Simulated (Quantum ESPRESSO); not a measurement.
# Band gap under strain: tetragonal SnO monolayer

Runs of a tetragonal SnO monolayer, by PBE in Quantum ESPRESSO; each point is a run of its own. Spin–orbit coupling is left out.

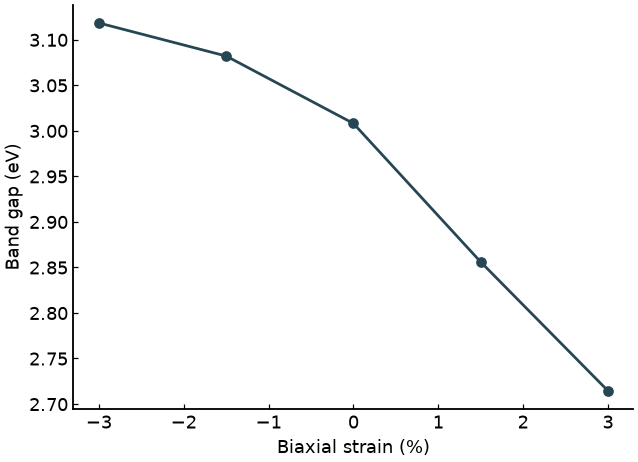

The gap is 3.01 eV in the starting cell, from which the strain counts, 3.12 eV at −3 % and 2.71 eV at +3 %. The gaps are taken between the mesh's k-points, so a finer mesh can make them a little smaller.

Unless a measurement is named, the values are calculated.

Measured cost: 9.5 min on 2 MPI ranks of Arm Neoverse V2, shared host (Quantum ESPRESSO, whole script of 5 runs, PBE, SnO, k-mesh 12×12×1, cutoff 40 Ry).

[This study's Quantum ESPRESSO runs used version 7.5.]
